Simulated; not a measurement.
# Single-point calculation of GaSb

- system: GaSb (2 atoms in the cell)
- method: independent-particle optics of r2SCAN bands, plane waves, PAW, no spin polarisation

The structure was built on a prototype by a generator. The geometry comes from this level: r2SCAN. Figures and captions count atoms from 1; the log counts them from 0 in places.

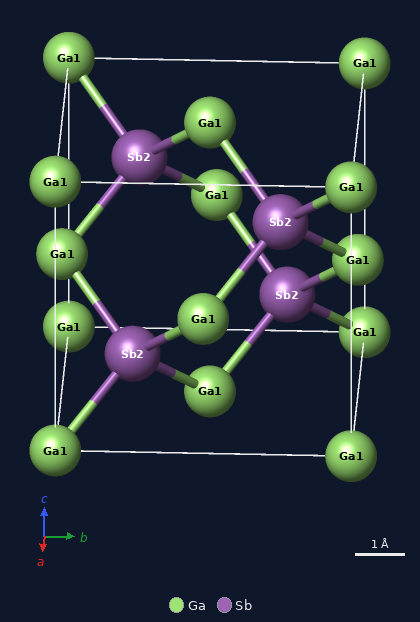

Fig. 1: The structure (ball-and-stick view of the cell 4 times as large as that of the calculation, set on its symmetry axes, seen at an oblique angle; atoms are numbered from 1 in the order of the input). Near neighbours in the crystal (not all of them lie inside the picture): Ga has 4 Sb at 2.66 Å; Sb has 4 Ga at 2.66 Å.

## The input
```yaml
crystal:
  lattice:
    - [0.0, 3.0658788003, 3.0658788003]
    - [3.0658788003, 0.0, 3.0658788003]
    - [3.0658788003, 3.0658788003, 0.0]
  atoms:
    - { symbol: Ga, position: [0.0, 0.0, 0.0] }
    - { symbol: Sb, position: [0.25, 0.25, 0.25] }
kpoints:
  mp_grid: { grid: [6, 6, 6] }
hamiltonian:
  xc: r2scan
scf:
  occupations: { method: fermi_dirac, width: 0.02 }
output:
  optics:
    e_range: [0, 12]
    de: 0.05
    sigma: 0.1
    bands: { spectra_wanted_up_to: 12 }
```

Launch command:
```bash
dft run input.yaml --threads 4 --pin off --max-ram 3686MiB --backend cpu --events-out ev --progress --plain --runs-dir out
```

## Log
```
Engine: dft, aarch64-unknown-linux-gnu
Pseudopotentials: kind: paw
Pseudopotential: Ga, paw, valence charge 13, recommended cutoff 500 eV (meta_gga), Ga.paw
Pseudopotential: Sb, paw, valence charge 15, recommended cutoff 500 eV (meta_gga), Sb.paw
Functional definition: r2SCAN
  parameter k0 = 0.174
  parameter k1 = 0.065
  parameter a1 = 4.9479
  exchange = r2scan_x(k0 = k0, k1 = k1, a1 = a1)
  correlation = r2scan_c
Crystal: 2 atoms, lattice volume = 57.636 Å³
Basis set: ecut = 500 eV, 1459 PW (Γ), exchange–correlation on 128×128×128 points (64 copies of the dense FFT grid, shifted against one another)
Bands: 18, of which v1, the nominal top of the filled ones, is band 14 counted from 1 (13 counted from 0)
Symmetry: 24 space group operations
Space group: F-43m (ITA 216), of the structure as read, at distance tolerance 3.9e-5 Å
k-points: 16 of 216 (time reversal used)
Non-local potential: Ga, projectors of the file, l = 0: 2, l = 1: 2, l = 2: 3, l = 3: 1
Non-local potential: Sb, projectors of the file, l = 0: 2, l = 1: 2, l = 2: 2, l = 3: 2
PAW form: soft (Blöchl's): semilocal exchange-correlation on the pseudo side does not see the compensation charge
PAW frozen core: Ga, regenerated for the run's functional (the file was generated under x = pbe(κ = 0.804, μ = 0.2195149727645171), c = pbe(β = 0.06672455060314922))
PAW frozen core: Sb, regenerated for the run's functional (the file was generated under x = pbe(κ = 0.804, μ = 0.2195149727645171), c = pbe(β = 0.06672455060314922))
PAW one-centre angular grid: Ga, 590 points (default); XC on 160 Gauss nodes
PAW one-centre angular grid: Sb, 590 points (default); XC on 160 Gauss nodes
Initial density: superposition of atomic densities (neutral atoms: chi_scale 0, normalization atom), corrected by the library's trained network
Initial wavefunctions: pseudopotential atomic-orbital guess
Functional: x = r2scan, c = r2scan; τ floored in thin density (d = 2e-4 eV/Å³)
SCF iter   1: F=—  HF=-10289.830429 eV  |F-HF|=—  |Δ(HF+E_count)|=         —  Δρ=7.81e-3  dr2=1.41e-2  dr2_τ=3.24e-3  ethr=1.77e-3  ⟨swp⟩=6.1  Hψ=1523  notcnv=0
preconditioner: auto → none  [insulator: Δε(μ)=0.341 eV  Ē_g=15.354 eV  σ=0.020 eV  W_gap=1.00  n_scr=14 (ndim 8)  ℏωp=20.8 eV  f_vac=0.096  D(μ)=0.00/eV (n_scr^D=0)  ε∞_Penn≈2.8]
SCF iter   2: F=—  HF=-10289.839335 eV  |F-HF|=—  |Δ(HF+E_count)|=   8.91e-3  Δρ=2.12e-3  dr2=1.95e-3  dr2_τ=3.71e-5  ethr=5.04e-5  ⟨swp⟩=3.0  Hψ=674  notcnv=0
SCF iter   3: F=—  HF=-10289.838850 eV  |F-HF|=—  |Δ(HF+E_count)|=   4.85e-4  Δρ=1.70e-3  dr2=5.32e-4  dr2_τ=8.11e-6  ethr=6.97e-6  ⟨swp⟩=2.0  Hψ=496  notcnv=0
SCF iter   4: F=—  HF=-10289.839086 eV  |F-HF|=—  |Δ(HF+E_count)|=   2.36e-4  Δρ=3.32e-4  dr2=2.26e-5  dr2_τ=6.26e-7  ethr=1.90e-6  ⟨swp⟩=2.6  Hψ=354  notcnv=0
SCF iter   5: F=—  HF=-10289.839083 eV  |F-HF|=—  |Δ(HF+E_count)|=   2.39e-6  Δρ=3.45e-5  dr2=6.70e-7  dr2_τ=9.23e-9  ethr=8.07e-8  ⟨swp⟩=3.0  Hψ=517  notcnv=0
SCF iter   6: F=—  HF=-10289.839087 eV  |F-HF|=—  |Δ(HF+E_count)|=   3.98e-6  Δρ=7.84e-6  dr2=2.15e-8  dr2_τ=5.75e-10  ethr=2.39e-9  ⟨swp⟩=2.7  Hψ=487  notcnv=0
SCF iter   7: F=—  HF=-10289.839087 eV  |F-HF|=—  |Δ(HF+E_count)|=   1.15e-8  Δρ=1.95e-6  dr2=1.29e-9  dr2_τ=3.96e-11  ethr=7.69e-11  ⟨swp⟩=2.2  Hψ=508  notcnv=0
SCF iter   8: F=—  HF=-10289.839087 eV  |F-HF|=—  |Δ(HF+E_count)|=   1.88e-9  Δρ=1.39e-7  dr2=1.74e-11  dr2_τ=9.72e-14  ethr=4.61e-12  ⟨swp⟩=3.0  Hψ=443  notcnv=0
SCF iter   9: F=-10289.839087 eV  HF=-10289.839087 eV  |F-HF|=1.82e-12  |Δ(HF+E_count)|=  1.27e-11  Δρ=2.99e-8  dr2=3.36e-13  dr2_τ=7.68e-15  ethr=1.00e-12  ⟨swp⟩=3.1  Hψ=712  notcnv=0
SCF 1 converged in 9 iterations: F = -10289.839087 eV  dr2 = 3.36e-13
  greatest PAW one-centre occupation: 0.993 electrons in one spin orbital (limit 2), on the Ga atom at site 0 (counted from 0), in its partial waves of l = 2
NSCF: frozen V_eff on 16 k-points
Optics k sum: 0 of 16 k-points
Optics k sum: 1 of 16 k-points
Optics k sum: 2 of 16 k-points
Optics k sum: 3 of 16 k-points
Optics k sum: 4 of 16 k-points
Optics k sum: 5 of 16 k-points
Optics k sum: 6 of 16 k-points
Optics k sum: 7 of 16 k-points
Optics k sum: 8 of 16 k-points
Optics k sum: 9 of 16 k-points
Optics k sum: 10 of 16 k-points
Optics k sum: 11 of 16 k-points
Optics k sum: 12 of 16 k-points
Optics k sum: 13 of 16 k-points
Optics k sum: 14 of 16 k-points
Optics k sum: 15 of 16 k-points
Optics k sum: 16 of 16 k-points
Optics k sum: 0 of 16 k-points
Optics k sum: 1 of 16 k-points
Optics k sum: 2 of 16 k-points
Optics k sum: 3 of 16 k-points
Optics k sum: 4 of 16 k-points
Optics k sum: 5 of 16 k-points
Optics k sum: 6 of 16 k-points
Optics k sum: 7 of 16 k-points
Optics k sum: 8 of 16 k-points
Optics k sum: 9 of 16 k-points
Optics k sum: 10 of 16 k-points
Optics k sum: 11 of 16 k-points
Optics k sum: 12 of 16 k-points
Optics k sum: 13 of 16 k-points
Optics k sum: 14 of 16 k-points
Optics k sum: 15 of 16 k-points
Optics k sum: 16 of 16 k-points
NSCF: frozen V_eff on 1 k-points
NSCF: frozen V_eff on 1 k-points
output.optics: what the bands over the 32 summed would add to eps1, eps2 and the energy-loss function is held between a lower and an upper bound (7 Lanczos steps). eps1, eps2 and their loss function (loss_summed_bands) are given on every row as the summed bands alone make them. Along an axis, on a row where the two bounds hold the loss function to about 1 % of the greater of itself and 0.5 % of |1/eps|, its cell (loss_completed) is given, with the completed eps1 and eps2 that it is formed of (a cell that is left empty reads nan in the table and null in the record). The two bounds hold it so along every axis on all 241 rows up to 12.000 eV. The run works to bound the rows up to 12.000 eV and no higher ones: a peak of the loss function over that energy may be left empty with no warning. To have the run work for it, set output.optics.bands.spectra_wanted_up_to to a higher energy. perfect_screening_sum, loss_f_sum_n_eff and, beside carriers, perfect_screening_limit are those of loss_summed_bands: over the bounded function the two sums would run over rows that are not all bounded, and lack what the bands left out lay past the top of the energy grid. Bounded is said of the bands left out alone, which are those that the basis at basis.ecutwfc holds: it says nothing of that cutoff, of the k-point mesh, of what the sum inside its cells errs by (eps2_relative_error), of the factors of all_electron_strengths, nor of how far the SCF is converged. The bands left out are taken at the k-points, and what their mean over the points' cells stands off that by is in neither bound: the run's estimate of it, which the test of a row counts in, is 0.03 % of |eps| at the most among the values given; where the mean stood off by over 0.5 % the points' spread read 0.1 to 3 times that
SCF converged after 9 iterations
Free energy (F): -10289.839087 eV
Harris-Foulkes:  -10289.839087 eV  (|F-HF|=1.82e-12)
Internal energy: -10289.839087 eV  (E = F + TS)
E sigma→0 (E₀):  -10289.839087 eV
Entropy (-TS):   -0.000000 eV (-0.000 meV/atom)
Fermi energy:    7.655425 eV
--- Per-component energies (eV) ---
  E_band       = -281.529082
  E_kinetic    = 321.435858
  E_local      = -3926.239039  (includes V_loc(G=0)·N_el)
  E_nonlocal   = 790.375889
  E_hartree    = 1808.974943
  E_xc         = -189.200817
  E_vxc        = -161.579621  (∫ρ·V_xc dr)
  E_paw        = -6606.715221  (= ΣΔE_a)
  E_vpaw       = -933.523009  (= ΣTr[D̂ρ^β])
  E_aug_tail   = -0.000046  (compensation charges beyond the density's cutoff)
  E_vtau       = 10.050974  (kinetic-family band-sum trace: ∫τ·v_τ [+ j·A + Jᵃ·Aᵃ] dr)
  E_ewald      = -2488.323623
  E_core_change = -0.147033  (= ΣΔE_core)
  E_smearing   = -0.000000  (= −TS)
  E_closure    = 0.000000  (closes the sum)
  Σ components = -10289.839087   (vs F -10289.839087, Δ=0.00e0)
--- Band table (eV; the first three rows and the last of 16) ---
  k-point 0: bands = ["-22.0378", "-22.0378", "-22.0378", "-22.0134", "-22.0134", "-8.0370", "-8.0370", "-8.0370", "-7.9817", "-7.9817", "-4.4388", "7.4374", "7.4374", "7.4374", "7.8515", "10.4296", "10.4296", "10.4296"]
  k-point 1: bands = ["-22.0376", "-22.0370", "-22.0370", "-22.0132", "-22.0132", "-8.0446", "-8.0336", "-8.0336", "-7.9821", "-7.9821", "-4.1433", "4.7448", "7.0220", "7.0220", "8.7289", "10.9951", "10.9951", "11.7375"]
  k-point 2: bands = ["-22.0372", "-22.0355", "-22.0355", "-22.0127", "-22.0127", "-8.0595", "-8.0275", "-8.0275", "-7.9822", "-7.9822", "-3.3553", "2.1506", "6.4557", "6.4557", "8.3091", "11.4764", "11.4764", "14.3335"]
  k-point 15: bands = ["-22.0387", "-22.0335", "-22.0311", "-22.0143", "-22.0107", "-8.0808", "-8.0149", "-8.0115", "-7.9901", "-7.9809", "-1.8271", "0.5416", "4.1632", "4.3418", "10.2713", "10.5591", "13.9323", "13.9919"]
```

## File optics_head.txt
```
# E[eV]	eps2_xx	eps2_yy	eps2_zz	eps2_xy	eps2_xz	eps2_yz	eps1_xx	eps1_yy	eps1_zz	eps1_xy	eps1_xz	eps1_yz	loss_summed_bands_xx	loss_summed_bands_yy	loss_summed_bands_zz	eps1_completed_xx	eps1_completed_yy	eps1_completed_zz	eps2_completed_xx	eps2_completed_yy	eps2_completed_zz	loss_completed_xx	loss_co
# format = dft-optics/6
# eps_inf(xx yy zz) = 15.618257 15.618257 15.618257
# eps_inf_bands = all
# eps_inf_summed_bands(xx yy zz) = 15.525020 15.525020 15.525020
# eps_inf_completed(xx yy zz) = 15.618257 15.618257 15.618257
# k_sum = mesh_cells
# eps2_relative_error = 0.0076
# eps_inf_relative_error = 0.0038
# f_sum_n_eff(xx yy zz) = 12.241320 12.241320 12.241320 of n_electrons = 28.000000
# f_sum_n_eff_momentum_only(xx yy zz) = 7.791088 7.791088 7.791088
# loss_f_sum_n_eff(xx yy zz) = 12.242505 12.242505 12.242505
# perfect_screening_sum(xx yy zz) = 0.935588 0.935588 0.935588
# perfect_screening_sum_on_rows(xx yy zz) = 0.935588 0.935588 0.935588
# the maxima of the summed bands' own loss function (the loss_summed_bands columns) are measured between the rows too: peak_sampling_summed_bands says what part of their heights the rows count for, and missed_extrema_summed_bands lists those of which they count for under four fifths, the half width
# peak_sampling_summed_bands_xx(least_part_sampled least_sampled_at_ev n_extrema n_missed) = 9.945287e-1 7.775418404145833 8 0
# peak_sampling_summed_bands_yy(least_part_sampled least_sampled_at_ev n_extrema n_missed) = 9.945287e-1 7.775418404145835 8 0
# peak_sampling_summed_bands_zz(least_part_sampled least_sampled_at_ev n_extrema n_missed) = 9.945287e-1 7.775418404145834 8 0
# peak_sampling_completed and missed_extrema_completed say the same of the loss function that is bounded in the bands left out (the loss_completed columns), of its maxima between two points that are bounded alone
# peak_sampling_completed_xx(least_part_sampled least_sampled_at_ev n_extrema n_missed) = 9.949604e-1 7.772549308884881 8 0
# peak_sampling_completed_yy(least_part_sampled least_sampled_at_ev n_extrema n_missed) = 9.949604e-1 7.772549308884883 8 0
# peak_sampling_completed_zz(least_part_sampled least_sampled_at_ev n_extrema n_missed) = 9.949604e-1 7.772549308884881 8 0
# n_bands = 32
# n_bands_set_by = photon_energy
# the loss_summed_bands columns' heights are not shown to be converged in n_bands (drawn for output.optics.bands)
# valid_up_to_ev = 21.117831
# least_direct_gap_ev = 4.141376e-1 at k(fractional) = 0.000000 0.000000 0.000000, k_point = 0, channel = 0, bands = 13 14 (counted from 0)
# evaluated_top_ev = 56.200000
# all_electron_strengths = true
# band_completion = completed
# the eps1, eps2 and loss_summed_bands columns, and eps_inf_summed_bands or eps1_interband_at_0, are the summed bands' own on every row. eps_inf is eps_inf_completed where that is given along all three axes. loss_summed_bands is the loss function of that eps1 and eps2 (beside carriers the total's).
# response = whole
# tolerance = 0.01
# method = lanczos_chains
# lanczos_steps = 7
# chains_run = together
# ended_by = wanted_rows_settled
# boundable_up_to_ev = 21.117827
# wanted_up_to_ev = 12.000000
# the run works to bound the rows up to wanted_up_to_ev and no higher ones, so that a peak of the completed columns over that energy may read nan with no warning: a higher spectra_wanted_up_to under output.optics.bands (a deck at auto types it in the place of auto) has the run work for it too
# change_inside_cells = 0.0003 (estimated)
# the bands left out are taken at the k-points, and what their mean over the points' cells stands off that by is in neither bound: this much, as a part of |eps| at the most among the values given, which the test of a row counts in (under method = linear_solves it holds an estimate of how far a sum a
# bound_at_0(xx yy zz) = bounded bounded bounded
# rows_by_bound_xx(bounded bounds_too_wide limited_by_band_error limited_by_mesh_spread above_boundable_range not_finite) = 241 0 0 0 0 0
# rows_by_bound_yy(bounded bounds_too_wide limited_by_band_error limited_by_mesh_spread above_boundable_range not_finite) = 241 0 0 0 0 0
# rows_by_bound_zz(bounded bounds_too_wide limited_by_band_error limited_by_mesh_spread above_boundable_range not_finite) = 241 0 0 0 0 0
# bounded_ranges_ev_xx = 0.000000-12.000000
# bounded_ranges_ev_yy = 0.000000-12.000000
# bounded_ranges_ev_zz = 0.000000-12.000000
```

## Key numbers

| quantity | value |
| --- | --- |
| outcome | converged |
| space group (tolerance 0.01 Å) | F-43m (216) |
| electrons treated | 28 |
| free energy | −10289.8391 eV |
| Fermi energy | 7.655 eV |
| band gap | 0.41 eV |
| hardware | 4 threads of Arm Neoverse N1, 98 GiB of memory available, shared host |
| wall time | 15 s (CPU time 54 s) |
| peak memory | 0.72 GiB |
